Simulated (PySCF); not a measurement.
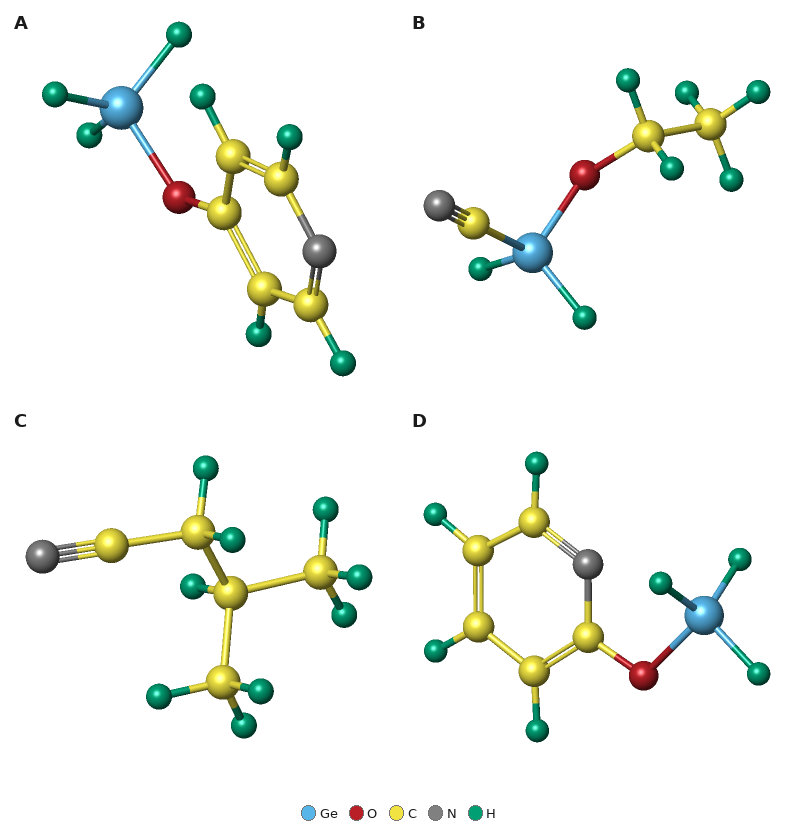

The picture comes from a calculation with PySCF.

```xyz
15
charge 0, multiplicity 1
Ge   -2.7523    0.1317    0.0517
O    -1.4583   -0.7418   -0.8749
C    -0.2561   -0.3959   -0.4506
C     0.9056   -0.9345   -1.0085
C     2.1178   -0.5172   -0.5043
C     2.1433    0.4146    0.5293
C     0.9413    0.8883    1.0139
N    -0.2323    0.4939    0.5369
H    -3.9405   -0.4607   -0.6441
H    -2.6842   -0.2749    1.4842
H    -2.6296    1.5958   -0.2002
H     0.8261   -1.6537   -1.8074
H     3.0390   -0.9104   -0.9087
H     3.0763    0.7603    0.9443
H     0.8995    1.6126    1.8164
```

> Which panel shows the molecule in this file?

D. The file holds C5H7GeNO, `[GeH3][O]c1ccccn1`.

Cost: 4 timed runs behind this (inputs of 13 to 15 atoms) took 12 to 32 s of wall time each, on one thread (processor not recorded).
